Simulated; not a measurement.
# Relaxation around In on the Al site in AlN

In on the Al site in AlN, a crystal with space group F4̄3m: charge state +1, in a supercell of 54 atoms whose total spin moment was set to 1 μB. The atoms were relaxed with r²SCAN.

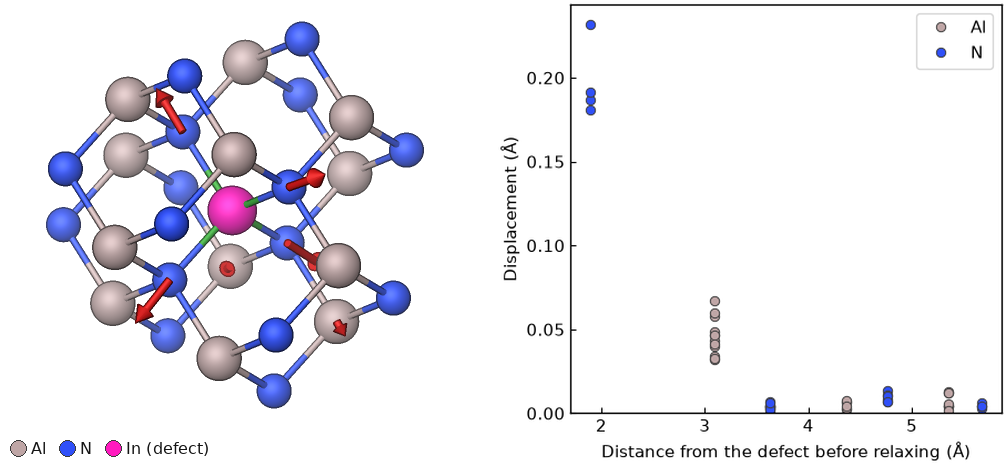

Left: the surroundings of the defect before relaxing, with arrows 6 times as long as the displacements. Right: how far each other atom moves.

The nearest neighbours of the In atom are four N. Their distance from it grows from 1.89 to 2.09 Å on average. They don't all do so alike: afterwards they lie between 2.07 and 2.14 Å away. The largest displacement of another atom is 0.23 Å; beyond 4.6 Å, half the shortest distance between a defect and its periodic image, no atom moves by more than 0.02 Å.

Measured cost: 2.7 min on 4 threads of Arm Neoverse V1, shared host (relaxation of atoms, r2SCAN, spin-polarised, Al26InN27, 54 atoms, charge +1, k-mesh 1×1×1, cutoff 500 eV).
